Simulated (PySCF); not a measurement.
# HF: what the fields show

```yaml
atoms:
  - { symbol: H, position_ang: [0.0000, 0.0000, -0.8718] }
  - { symbol: F, position_ang: [0.0000, 0.0000, 0.0462] }
```

The calculation used PBE0/cc-pVTZ(-PP), non-relativistic Hamiltonian with scalar-relativistic core potentials where named, at a bond length of 0.918 Å (PySCF 2.14.0).

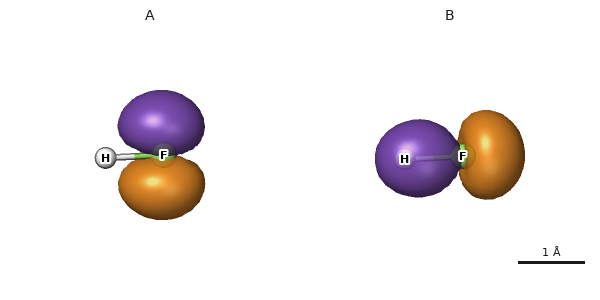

Figure 1. Two frontier orbitals, each drawn at the value that holds 80 % of its norm (orange and purple are the two phases), in no order; of a degenerate pair one member is drawn.

> Label each orbital by symmetry, say whether it is occupied, and order them by energy.

Orbital B: σ, occupied, −15.18 eV; mainly on F (80 %).
Orbital A: π, occupied, −11.45 eV; mainly on F (100 %).

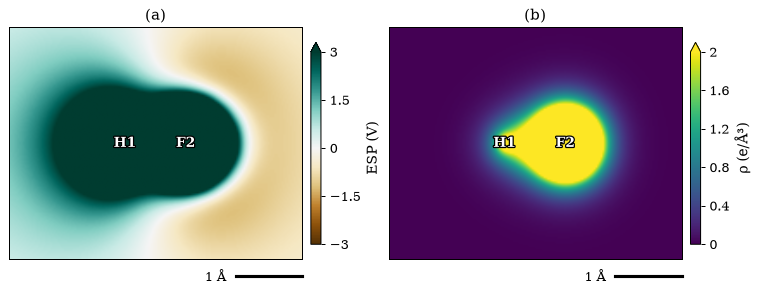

Figure 2. (a) molecular electrostatic potential; (b) electron density on a plane that holds the molecular axis.

> Read the bonding off the picture.

The section cuts through H and F sites. F–H (0.92 Å): ρ is about 4.7 e/Å³ halfway. In this plane, outside the dense part of the molecule, the potential is most negative (−1.2 V) near F2.

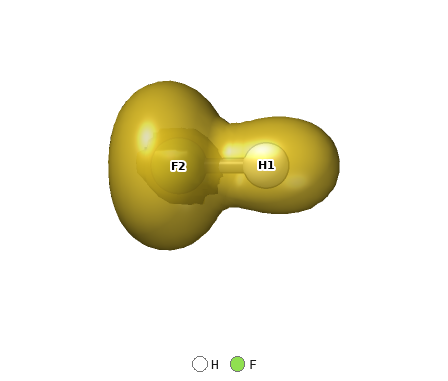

Figure 3. Isosurface of the ELF at 0.75 (yellow), seen from one side. Core shells and regions of very low density are left out.

> What do the ELF domains correspond to?

The surface consists of one joined region spread over several atoms (F, H), in which their bonds and any lone pairs are merged.


F–H (0.92 Å): the ELF climbs to about 1 towards the hydrogen, as it does in any bond to H (an ordinary covalent bond to hydrogen).

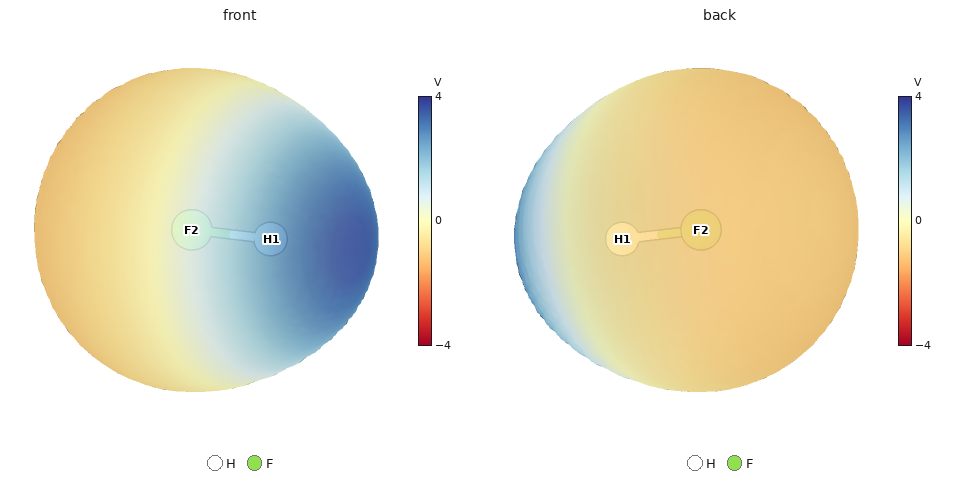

Figure 4. The molecular electrostatic potential painted on the density surface at 0.002 e/bohr³, seen from the front and from behind; red is negative and blue positive.

> Which sites attract a positive test charge, and which a negative one?

A positive charge is drawn to the negative regions and a negative charge to the positive ones. The most negative region (about −1.1 V, or −25 kcal/mol for a unit charge) lies over F2, the most positive (about +3.6 V, or +83 kcal/mol for a unit charge) over H1.
